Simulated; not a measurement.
# K3Pb: a trial structure relaxed, part 2 of 3

Where does K3Pb go from the start given, A15 type (Pm-3n, No. 223)?

DFT r2SCAN, scalar-relativistic, plane waves, PAW. The steps go on from the part before.

### Step 3. Relaxing cell and atoms

Contents of input.yaml:

```yaml
crystal:
  lattice:
    - [6.6328029302, 0.0, 0.0]
    - [0.0, 6.6328029302, 0.0]
    - [0.0, 0.0, 6.6328029302]
  atoms:
    - { symbol: K, position: [0.0, 0.5, 0.25] }
    - { symbol: K, position: [0.0, 0.5, 0.75] }
    - { symbol: K, position: [0.25, 0.0, 0.5] }
    - { symbol: K, position: [0.75, 0.0, 0.5] }
    - { symbol: K, position: [0.5, 0.75, 0.0] }
    - { symbol: K, position: [0.5, 0.25, 0.0] }
    - { symbol: Pb, position: [0.0, 0.0, 0.0] }
    - { symbol: Pb, position: [0.5, 0.5, 0.5] }
basis:
  ecutwfc: 500
kpoints:
  mp_grid: { grid: [6, 6, 6] }
hamiltonian:
  xc: r2scan
scf:
  occupations: { method: gaussian, width: 0.1 }
output:
  forces: true
  stress: true
  eigenvalues: true
relax:
  adjacent_minimum: "off"
  f_tol: 0.01
  max_steps: 80
  cell: { stress_tol: 0.05 }
```

The run is started by

```bash
$ dft run input.yaml --threads 1 --pin off --max-ram 2560MiB --backend cpu --events-out ev --progress --plain --runs-dir out
```

Output:

```text
Warning: RAYON_NUM_THREADS=1 ignored (pool sized by the plan → 1); use --threads N
Engine: dft, x86_64-unknown-linux-gnu
Pseudopotentials: kind: paw
Pseudopotential: K, paw, valence charge 9, recommended cutoff 500 eV (meta_gga), K.paw
Pseudopotential: Pb, paw, valence charge 14, recommended cutoff 500 eV (meta_gga), Pb.paw
Functional definition: r2SCAN
  parameter k0 = 0.174
  parameter k1 = 0.065
  parameter a1 = 4.9479
  exchange = r2scan_x(k0 = k0, k1 = k1, a1 = a1)
  correlation = r2scan_c
Crystal: 8 atoms, lattice volume = 291.804 Å³
Basis set: ecut = 500 eV, 7441 PW (Γ), exchange–correlation on 200×200×200 points (64 copies of the dense FFT grid, shifted against one another)
Bands: 50, of which v1, the nominal top of the filled ones, is band 41 counted from 1 (40 counted from 0)
Symmetry: 48 space group operations
Space group: Pm-3n (ITA 223), of the structure as read, at distance tolerance 6.6e-5 Å
k-points: 20 of 216
Non-local potential: K, projectors of the file, l = 0: 3, l = 1: 2, l = 2: 2
Non-local potential: Pb, projectors of the file, l = 0: 2, l = 1: 2, l = 2: 2, l = 3: 2
PAW form: soft (Blöchl's): semilocal exchange-correlation on the pseudo side does not see the compensation charge
PAW frozen core: K, regenerated for the run's functional (the file was generated under x = pbe(κ = 0.804, μ = 0.2195149727645171), c = pbe(β = 0.06672455060314922))
PAW frozen core: Pb, regenerated for the run's functional (the file was generated under x = pbe(κ = 0.804, μ = 0.2195149727645171), c = pbe(β = 0.06672455060314922))
PAW one-centre angular grid: K, 302 points (default); XC on 160 Gauss nodes
PAW one-centre angular grid: Pb, 590 points (default); XC on 160 Gauss nodes
Initial density: superposition of atomic densities (neutral atoms: chi_scale 0, normalization atom), corrected by the library's trained network
Initial wavefunctions: pseudopotential atomic-orbital guess
Functional: x = r2scan, c = r2scan; τ floored in thin density (d = 2e-4 eV/Å³)
SCF iter   1: F=—  HF=-33096.950413 eV  |F-HF|=—  |Δ(HF+E_count)|=         —  Δρ=5.05e-3  dr2=1.15e-1  dr2_τ=1.74e-2  ethr=1.77e-3  ⟨swp⟩=11.2  Hψ=4772  notcnv=0  defer=2
preconditioner: auto → Kerker (q_TF=auto, 2.208 Å⁻¹)  [metal: Δε(μ)=0.014 eV  Ē_g=15.844 eV  σ=0.100 eV  W_gap=0.08  n_scr=56 (ndim 8)  ℏωp=18.2 eV  f_vac=0.000  D(μ)=14.15/eV (n_scr^D=122)]
SCF iter   2: F=—  HF=-33097.000121 eV  |F-HF|=—  |Δ(HF+E_count)|=   4.97e-2  Δρ=3.01e-3  dr2=6.39e-2  dr2_τ=4.33e-4  ethr=1.40e-4  ⟨swp⟩=2.0  Hψ=1435  notcnv=0  defer=45
SCF iter   3: F=—  HF=-33096.983176 eV  |F-HF|=—  |Δ(HF+E_count)|=   1.69e-2  Δρ=7.74e-4  dr2=4.82e-3  dr2_τ=1.26e-4  ethr=7.80e-5  ⟨swp⟩=2.5  Hψ=1565  notcnv=0  defer=45
SCF iter   4: F=—  HF=-33096.983817 eV  |F-HF|=—  |Δ(HF+E_count)|=   6.41e-4  Δρ=2.69e-4  dr2=5.09e-4  dr2_τ=6.38e-6  ethr=5.88e-6  ⟨swp⟩=2.1  Hψ=1171  notcnv=0  defer=45
SCF iter   5: F=—  HF=-33096.983796 eV  |F-HF|=—  |Δ(HF+E_count)|=   2.11e-5  Δρ=1.09e-4  dr2=4.10e-5  dr2_τ=1.07e-6  ethr=6.20e-7  ⟨swp⟩=2.1  Hψ=1672  notcnv=0  defer=45
SCF iter   6: F=—  HF=-33096.983284 eV  |F-HF|=—  |Δ(HF+E_count)|=   5.12e-4  Δρ=3.87e-5  dr2=1.33e-5  dr2_τ=1.07e-7  ethr=5.00e-8  ⟨swp⟩=3.0  Hψ=1643  notcnv=0  defer=45
SCF iter   7: F=—  HF=-33096.983286 eV  |F-HF|=—  |Δ(HF+E_count)|=   1.56e-6  Δρ=1.55e-5  dr2=1.37e-6  dr2_τ=2.19e-8  ethr=1.62e-8  ⟨swp⟩=2.0  Hψ=1112  notcnv=0  defer=45
SCF iter   8: F=-33096.983286 eV  HF=-33096.983286 eV  |F-HF|=3.27e-8  |Δ(HF+E_count)|=   4.59e-7  Δρ=3.37e-6  dr2=4.91e-8  dr2_τ=1.31e-9  ethr=1.22e-10  ⟨swp⟩=11.8  Hψ=5434  notcnv=0
SCF 1 converged in 8 iterations: F = -33096.983286 eV  dr2 = 4.91e-8
relax step   1: F+E_penalty+E_count = -33096.98328621 eV  Δ(F+E_penalty+E_count) = +0.000e0 eV  max|allowed force component| = 1.256e-17 eV/Å  Δτ_max = 0.0000 Å  P = +2.849 GPa  Ω = 291.804 Å³  (8 SCF iters, dr2 threshold 1.00e-7 eV, accepted)
Crystal: 8 atoms, lattice volume = 317.144 Å³
Basis set: ecut = 500 eV, 8121 PW (Γ), exchange–correlation on 200×200×200 points (64 copies of the dense FFT grid, shifted against one another)
Initial density: handed on by an earlier stage of this run
Initial wavefunctions: those handed on with the density
iter 1 solved again at ethr=1.95e-5 eV; its pass at ethr=3.10e-3 eV (dr2=1.60e-2 eV) is discarded
SCF iter   1: F=—  HF=-33096.555372 eV  |F-HF|=—  |Δ(HF+E_count)|=         —  Δρ=1.98e-3  dr2=1.55e-2  dr2_τ=2.81e-1  ethr=1.95e-5  ⟨swp⟩=3.0  Hψ=5109  notcnv=0
preconditioner: auto → Kerker (q_TF=auto, 2.178 Å⁻¹)  [metal: Δε(μ)=0.031 eV  Ē_g=15.663 eV  σ=0.100 eV  W_gap=0.17  n_scr=56 (ndim 8)  ℏωp=17.4 eV  f_vac=0.002  D(μ)=14.01/eV (n_scr^D=122)]
SCF iter   2: F=—  HF=-33097.309750 eV  |F-HF|=—  |Δ(HF+E_count)|=   7.54e-1  Δρ=1.53e-3  dr2=1.16e-2  dr2_τ=7.12e-4  ethr=1.90e-5  ⟨swp⟩=3.0  Hψ=2113  notcnv=0
SCF iter   3: F=—  HF=-33097.308809 eV  |F-HF|=—  |Δ(HF+E_count)|=   9.41e-4  Δρ=8.81e-4  dr2=3.74e-3  dr2_τ=4.96e-5  ethr=1.42e-5  ⟨swp⟩=1.9  Hψ=1118  notcnv=0
SCF iter   4: F=—  HF=-33097.308416 eV  |F-HF|=—  |Δ(HF+E_count)|=   3.92e-4  Δρ=1.61e-4  dr2=9.79e-5  dr2_τ=6.00e-6  ethr=4.56e-6  ⟨swp⟩=2.0  Hψ=1709  notcnv=0
SCF iter   5: F=—  HF=-33097.307939 eV  |F-HF|=—  |Δ(HF+E_count)|=   4.77e-4  Δρ=9.77e-5  dr2=6.83e-5  dr2_τ=2.80e-6  ethr=1.19e-7  ⟨swp⟩=2.5  Hψ=1490  notcnv=0
SCF iter   6: F=—  HF=-33097.307935 eV  |F-HF|=—  |Δ(HF+E_count)|=   4.86e-6  Δρ=4.95e-5  dr2=1.78e-5  dr2_τ=8.06e-7  ethr=8.33e-8  ⟨swp⟩=2.0  Hψ=1103  notcnv=0
SCF iter   7: F=—  HF=-33097.307932 eV  |F-HF|=—  |Δ(HF+E_count)|=   2.46e-6  Δρ=2.44e-5  dr2=4.94e-6  dr2_τ=1.82e-7  ethr=2.17e-8  ⟨swp⟩=2.0  Hψ=1105  notcnv=0
SCF iter   8: F=—  HF=-33097.307931 eV  |F-HF|=—  |Δ(HF+E_count)|=   8.68e-7  Δρ=1.46e-5  dr2=1.83e-6  dr2_τ=6.02e-8  ethr=6.02e-9  ⟨swp⟩=1.9  Hψ=1061  notcnv=0
SCF iter   9: F=-33097.307931 eV  HF=-33097.307931 eV  |F-HF|=1.19e-9  |Δ(HF+E_count)|=   5.53e-7  Δρ=1.22e-6  dr2=9.46e-9  dr2_τ=4.93e-10  ethr=9.76e-10  ⟨swp⟩=8.7  Hψ=4474  notcnv=0
SCF 2 converged in 9 iterations: F = -33097.307931 eV  dr2 = 9.46e-9
relax step   2: F+E_penalty+E_count = -33097.30793066 eV  Δ(F+E_penalty+E_count) = -3.246e-1 eV  max|allowed force component| = 3.032e-17 eV/Å  Δτ_max = 0.0000 Å  P = +1.373 GPa  Ω = 317.144 Å³  energy of the carried Pulay correction = -1.573e-3 eV  (9 SCF iters, dr2 threshold 8.00e-7 eV, accepted)
Crystal: 8 atoms, lattice volume = 344.969 Å³
Basis set: ecut = 500 eV, 8733 PW (Γ), exchange–correlation on 200×200×200 points (64 copies of the dense FFT grid, shifted against one another)
iter 1 solved again at ethr=1.75e-5 eV; its pass at ethr=3.10e-3 eV (dr2=1.43e-2 eV) is discarded
SCF iter   1: F=—  HF=-33096.653451 eV  |F-HF|=—  |Δ(HF+E_count)|=         —  Δρ=1.84e-3  dr2=1.47e-2  dr2_τ=2.85e-1  ethr=1.75e-5  ⟨swp⟩=3.0  Hψ=5114  notcnv=0
preconditioner: auto → Kerker (q_TF=auto, 2.147 Å⁻¹)  [metal: Δε(μ)=0.036 eV  Ē_g=15.597 eV  σ=0.100 eV  W_gap=0.20  n_scr=56 (ndim 8)  ℏωp=16.7 eV  f_vac=0.001  D(μ)=14.05/eV (n_scr^D=122)]
SCF iter   2: F=—  HF=-33097.447036 eV  |F-HF|=—  |Δ(HF+E_count)|=   7.94e-1  Δρ=1.51e-3  dr2=1.42e-2  dr2_τ=7.20e-4  ethr=1.75e-5  ⟨swp⟩=3.0  Hψ=2111  notcnv=0
SCF iter   3: F=—  HF=-33097.445471 eV  |F-HF|=—  |Δ(HF+E_count)|=   1.56e-3  Δρ=8.81e-4  dr2=4.79e-3  dr2_τ=4.30e-5  ethr=1.73e-5  ⟨swp⟩=1.9  Hψ=1108  notcnv=0
SCF iter   4: F=—  HF=-33097.444766 eV  |F-HF|=—  |Δ(HF+E_count)|=   7.06e-4  Δρ=1.55e-4  dr2=1.03e-4  dr2_τ=6.76e-6  ethr=5.84e-6  ⟨swp⟩=3.0  Hψ=1847  notcnv=0
SCF iter   5: F=—  HF=-33097.444287 eV  |F-HF|=—  |Δ(HF+E_count)|=   4.79e-4  Δρ=9.70e-5  dr2=7.52e-5  dr2_τ=3.19e-6  ethr=1.25e-7  ⟨swp⟩=3.0  Hψ=1739  notcnv=0
SCF iter   6: F=—  HF=-33097.444290 eV  |F-HF|=—  |Δ(HF+E_count)|=   2.88e-6  Δρ=5.48e-5  dr2=2.60e-5  dr2_τ=1.02e-6  ethr=9.17e-8  ⟨swp⟩=2.0  Hψ=1099  notcnv=0
SCF iter   7: F=—  HF=-33097.444286 eV  |F-HF|=—  |Δ(HF+E_count)|=   3.61e-6  Δρ=2.66e-5  dr2=6.97e-6  dr2_τ=2.36e-7  ethr=3.17e-8  ⟨swp⟩=2.0  Hψ=1104  notcnv=0
SCF iter   8: F=—  HF=-33097.444285 eV  |F-HF|=—  |Δ(HF+E_count)|=   1.46e-6  Δρ=1.32e-5  dr2=1.68e-6  dr2_τ=4.99e-8  ethr=8.50e-9  ⟨swp⟩=2.0  Hψ=1115  notcnv=0
SCF iter   9: F=-33097.444284 eV  HF=-33097.444284 eV  |F-HF|=3.54e-8  |Δ(HF+E_count)|=   4.91e-7  Δρ=2.80e-6  dr2=6.35e-8  dr2_τ=2.55e-9  ethr=9.76e-10  ⟨swp⟩=9.1  Hψ=4153  notcnv=0
SCF 3 converged in 9 iterations: F = -33097.444284 eV  dr2 = 6.35e-8
relax step   3: F+E_penalty+E_count = -33097.44428441 eV  Δ(F+E_penalty+E_count) = -1.364e-1 eV  max|allowed force component| = 2.396e-17 eV/Å  Δτ_max = 0.0000 Å  P = +0.291 GPa  Ω = 344.969 Å³  energy of the carried Pulay correction = -3.156e-3 eV  (9 SCF iters, dr2 threshold 8.00e-7 eV, accepted)
[... 14 lines left out ...]
relax step   4: F+E_penalty+E_count = -33097.45225931 eV  Δ(F+E_penalty+E_count) = -7.975e-3 eV  max|allowed force component| = 2.645e-17 eV/Å  Δτ_max = 0.0000 Å  P = -0.046 GPa  Ω = 356.691 Å³  energy of the carried Pulay correction = -3.783e-3 eV  (9 SCF iters, dr2 threshold 2.12e-7 eV, accepted)
Basis set: ecut = 500 eV, 9045 PW (Γ), exchange–correlation on 216×216×216 points (64 copies of the dense FFT grid, shifted against one another)
Initial wavefunctions: pseudopotential atomic-orbital guess (no wavefunctions were taken with the density)
iter 1 solved again at ethr=2.16e-7 eV; its pass at ethr=3.10e-3 eV (dr2=1.77e-4 eV) is discarded
SCF iter   1: F=—  HF=-33097.457255 eV  |F-HF|=—  |Δ(HF+E_count)|=         —  Δρ=2.45e-4  dr2=2.39e-5  dr2_τ=1.07e-4  ethr=2.16e-7  ⟨swp⟩=4.0  Hψ=7263  notcnv=0
preconditioner: auto → Kerker (q_TF=auto, 2.135 Å⁻¹)  [metal: Δε(μ)=0.035 eV  Ē_g=2.932 eV  σ=0.100 eV  W_gap=0.20  n_scr=56 (ndim 8)  ℏωp=6.2 eV  f_vac=0.000  D(μ)=14.02/eV (n_scr^D=122)]
SCF iter   2: F=—  HF=-33097.457315 eV  |F-HF|=—  |Δ(HF+E_count)|=   5.95e-5  Δρ=1.30e-4  dr2=6.48e-6  dr2_τ=5.67e-6  ethr=2.91e-8  ⟨swp⟩=3.0  Hψ=1871  notcnv=0
SCF iter   3: F=—  HF=-33097.457640 eV  |F-HF|=—  |Δ(HF+E_count)|=   3.25e-4  Δρ=6.35e-6  dr2=8.94e-8  dr2_τ=2.46e-8  ethr=7.90e-9  ⟨swp⟩=2.0  Hψ=1828  notcnv=0
SCF iter   4: F=—  HF=-33097.457640 eV  |F-HF|=—  |Δ(HF+E_count)|=   3.01e-8  Δρ=1.21e-6  dr2=2.26e-8  dr2_τ=3.70e-10  ethr=1.09e-10  ⟨swp⟩=2.0  Hψ=1151  notcnv=0
SCF iter   5: F=—  HF=-33097.457640 eV  |F-HF|=—  |Δ(HF+E_count)|=   1.81e-9  Δρ=3.73e-7  dr2=1.31e-9  dr2_τ=5.44e-11  ethr=2.75e-11  ⟨swp⟩=2.0  Hψ=1155  notcnv=0
SCF iter   6: F=—  HF=-33097.457640 eV  |F-HF|=—  |Δ(HF+E_count)|=  3.13e-10  Δρ=1.44e-7  dr2=1.00e-10  dr2_τ=2.73e-12  ethr=1.60e-12  ⟨swp⟩=3.6  Hψ=1883  notcnv=0
SCF iter   7: F=-33097.457640 eV  HF=-33097.457640 eV  |F-HF|=7.28e-12  |Δ(HF+E_count)|=  1.02e-10  Δρ=3.93e-8  dr2=1.04e-11  dr2_τ=4.78e-13  ethr=1.00e-12  ⟨swp⟩=8.6  Hψ=3941  notcnv=0
SCF 5 converged in 7 iterations: F = -33097.457640 eV  dr2 = 1.04e-11
relax step   5: F+E_penalty+E_count = -33097.45764005 eV  Δ(F+E_penalty+E_count) = -5.381e-3 eV  max|allowed force component| = 3.336e-17 eV/Å  Δτ_max = 0.0000 Å  P = -0.040 GPa  Ω = 356.691 Å³  stress off target by 3.98e-2 GPa  SCF on the basis re-selected at this cell (its energy is not comparable with the rows above)  (7 SCF iters)
basis re-selected at this cell: Δ(F+E_penalty+E_count) = -5.381e-3 eV, ΔP = +0.006 GPa vs the last step (what re-selecting the basis moved, of the pressure what is left beyond the Pulay correction that the steps carried, after the strain that the cell walked since its last selection, with what the two solves' SCF thresholds leave and, on support functions, any second-order correction that the steps lacked; it is no measure of the basis error at this ecutwfc). The dense FFT grid was sized anew with the basis: this SCF ran on 54×54×54 points, the steps before it on 50×50×50, so part of this shift can come from that change (see relax.cell in the input reference). This SCF's stress stands 3.98e-2 GPa from its target on what of the cell is left free (relax.cell.stress_tol is 5.00e-2 GPa) and its largest allowed force component is 3.34e-17 eV/Å (relax.f_tol is 1.00e-2 eV/Å): within both
SCF converged after 7 iterations
Free energy (F): -33097.457640 eV
Harris-Foulkes:  -33097.457640 eV  (|F-HF|=7.28e-12)
Internal energy: -33097.387549 eV  (E = F + TS)
E sigma→0 (E₀):  -33097.422595 eV
Entropy (-TS):   -0.070091 eV (-8.761 meV/atom)
Fermi energy:    4.218988 eV
--- Per-component energies (eV) ---
  E_band       = -978.613147
  E_kinetic    = 2098.115981
  E_local      = -6566.615609  (includes V_loc(G=0)·N_el)
  E_nonlocal   = 777.384533
  E_hartree    = 2435.852795
  E_xc         = -1211.572912
  E_vxc        = -1397.681809  (∫ρ·V_xc dr)
  E_paw        = -25601.981805  (= ΣΔE_a)
  E_vpaw       = -850.128143  (= ΣTr[D̂ρ^β])
  E_aug_tail   = 0.000025  (compensation charges beyond the density's cutoff)
  E_vtau       = 88.606394  (kinetic-family band-sum trace: ∫τ·v_τ [+ j·A + Jᵃ·Aᵃ] dr)
  E_ewald      = -5029.324451
  E_core_change = 0.753894  (= ΣΔE_core)
  E_smearing   = -0.070091  (= −TS)
  E_closure    = 0.000000  (closes the sum)
  Σ components = -33097.457640   (vs F -33097.457640, Δ=0.00e0)
--- Forces (eV/Å), atoms counted from 1 ---
  atom   1  K      0.00000000    -0.00000000    -0.00000000
  atom   2  K     -0.00000000     0.00000000     0.00000000
  atom   3  K      0.00000000     0.00000000    -0.00000000
  atom   4  K      0.00000000    -0.00000000     0.00000000
  atom   5  K      0.00000000    -0.00000000    -0.00000000
  atom   6  K     -0.00000000     0.00000000     0.00000000
  atom   7  Pb     0.00000000    -0.00000000     0.00000000
  atom   8  Pb     0.00000000    -0.00000000     0.00000000
  max |Σ_I F_I| component: 1.07e-17 eV/Å
--- Stress (GPa, compression-positive) ---
       -0.039820       0.000000      -0.000000
        0.000000      -0.039820      -0.000000
        0.000000      -0.000000      -0.039820
  P = ⅓ Tr σ = -0.0398 GPa (-0.398 kbar)
--- Band table (eV; the first three rows and the last of 20) ---
  k-point 0: bands = ["-28.7227", "-28.7116", "-28.7116", "-28.6720", "-28.6720", "-28.6720", "-12.2711", "-12.2711", "-12.2624", "-12.2624", "-12.2616", "-12.2616", "-12.2616", "-12.2587", "-12.2587", "-12.2587", "-11.7609", "-11.7609", "-11.7337", "-11.4488", "-11.4488", "-11.4488", "-11.3511", "-11.3511", "-11.3511", "-11.3474", "-11.3474", "-11.3474", "-11.3215", "-11.3215", "-11.3215", "-11.3052", "-11.3052", "-11.3052", "-3.5909", "-3.4053", "3.6026", "3.6026", "3.6026", "4.3024", "4.3024", "4.3024", "4.3852", "5.6879", "5.6879", "6.9192", "6.9192", "6.9192", "7.5351", "7.5351"]
  k-point 1: bands = ["-28.7213", "-28.7121", "-28.7095", "-28.6749", "-28.6720", "-28.6720", "-12.2706", "-12.2703", "-12.2630", "-12.2628", "-12.2614", "-12.2612", "-12.2612", "-12.2589", "-12.2585", "-12.2585", "-11.7611", "-11.7513", "-11.7176", "-11.4470", "-11.4470", "-11.4410", "-11.3611", "-11.3611", "-11.3578", "-11.3457", "-11.3372", "-11.3372", "-11.3354", "-11.3244", "-11.3244", "-11.3233", "-11.3053", "-11.3053", "-3.5716", "-3.4108", "3.4689", "3.6500", "3.6500", "3.7264", "4.2673", "4.2673", "5.1017", "5.8067", "5.9172", "6.8494", "6.8494", "6.9097", "7.5715", "7.6370"]
  k-point 2: bands = ["-28.7186", "-28.7136", "-28.7031", "-28.6827", "-28.6720", "-28.6720", "-12.2691", "-12.2681", "-12.2648", "-12.2639", "-12.2608", "-12.2608", "-12.2608", "-12.2594", "-12.2576", "-12.2576", "-11.7608", "-11.7528", "-11.6438", "-11.4437", "-11.4437", "-11.4229", "-11.4206", "-11.3708", "-11.3685", "-11.3685", "-11.3410", "-11.3319", "-11.3319", "-11.3281", "-11.3272", "-11.3272", "-11.3056", "-11.3056", "-3.5237", "-3.4309", "3.2510", "3.3250", "3.7737", "3.7737", "4.1664", "4.1664", "5.8612", "6.1398", "6.3556", "6.7860", "6.7860", "6.8061", "7.6759", "7.7072"]
  k-point 19: bands = ["-28.6937", "-28.6937", "-28.6937", "-28.6937", "-28.6937", "-28.6937", "-12.2667", "-12.2667", "-12.2667", "-12.2667", "-12.2572", "-12.2572", "-12.2572", "-12.2572", "-12.2572", "-12.2572", "-11.5423", "-11.5423", "-11.5423", "-11.5423", "-11.5423", "-11.5423", "-11.4350", "-11.4350", "-11.3634", "-11.3634", "-11.3634", "-11.3634", "-11.3634", "-11.3634", "-11.3344", "-11.3344", "-11.3344", "-11.3344", "-3.4186", "-3.4186", "3.5056", "3.5056", "3.5056", "3.5056", "3.5056", "3.5056", "6.9755", "6.9755", "6.9755", "6.9755", "6.9755", "6.9755", "8.2061", "8.2061"]
--- Relaxed structure (4 steps of the walk, 4 accepted, 1 SCFs on fresh bases) ---
  F+E_penalty+E_count = -33097.45764005 eV   max|allowed force component| = 3.336e-17 eV/Å   (the final SCF, on the basis selected at the relaxed cell)
  cell:  # Å, volume = 356.6911 Å³
    - [7.091924051074449, 1.861732279574328e-33, -1.0271626370065259e-33]
    - [8.34569642567802e-34, 7.091924051074451, -2.5679065925163143e-34]
    - [-5.1358131850326295e-34, -2.5679065925163143e-34, 7.091924051074451]
  atoms:
    - { symbol: K, position: [-6.21561326423973e-35, 0.49999999999999994, 0.24999999999999997] }
    - { symbol: K, position: [-2.6662107505729063e-34, 0.49999999999999994, 0.7499999999999998] }
    - { symbol: K, position: [0.25, 9.49733608258528e-35, 0.49999999999999994] }
    - { symbol: K, position: [0.75, -1.5667579906940053e-34, 0.49999999999999994] }
    - { symbol: K, position: [0.5, 0.7499999999999998, -2.1777331144781527e-35] }
    - { symbol: K, position: [0.5, 0.24999999999999997, 1.6937924223718976e-35] }
    - { symbol: Pb, position: [2.899107208649042e-34, 3.690047777310204e-35, 5.323347613168819e-35] }
    - { symbol: Pb, position: [0.5, 0.49999999999999994, 0.49999999999999994] }
```

Run time: 2 min. Hardware: 1 thread of Intel Xeon 6975P-C (Granite Rapids), shared host; peak memory 1.4 GiB.

The steps of the relaxation:

```csv
step,E - E(step 1) (eV/cell),largest force component (eV/Å),pressure (GPa),volume (Å³)
1,0.0000,0.0000,2.85,291.80
2,-0.3246,0.0000,1.37,317.14
3,-0.4610,0.0000,0.29,344.97
4,-0.4690,0.0000,-0.05,356.69
5,-0.4744,0.0000,-0.04,356.69
```

Step 1 is the start. Step 5 repeats the geometry before it on a plane-wave basis chosen anew for that cell, so its energy need not be comparable with the rows above.

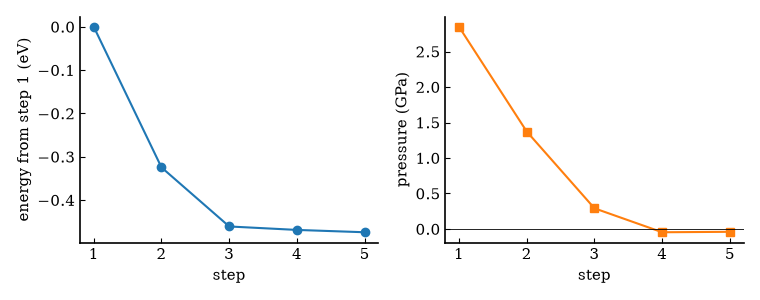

Energy and pressure along the relaxation.

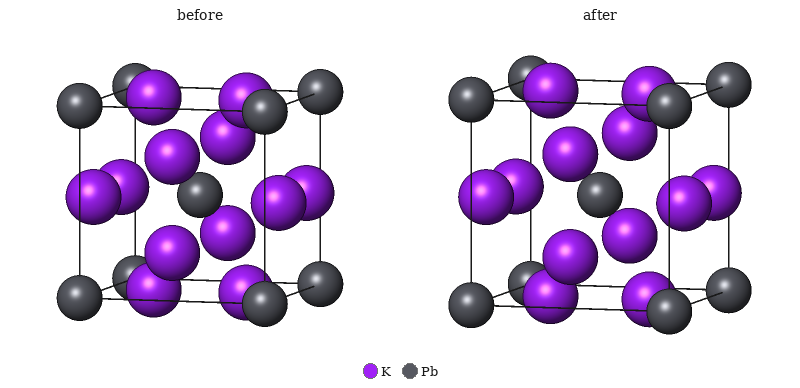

The structure before (left) and after (right) the relaxation, drawn at the same scale.

|  | before | after | change |
| --- | --- | --- | --- |
| a (Å) | 6.633 | 7.092 | +6.9 % |
| b (Å) | 6.633 | 7.092 | +6.9 % |
| c (Å) | 6.633 | 7.092 | +6.9 % |
| volume (Å³/atom) | 36.48 | 44.59 | +22.2 % |
| shortest distance (Å) | 3.316 | 3.546 | +6.9 % |
| space group (0.01 Å) | Pm-3n | Pm-3n | same |

Forces and stress were held to the start's 48 operations: a distortion of lower symmetry was not tested.

(Part 2 of 3 ends here.)
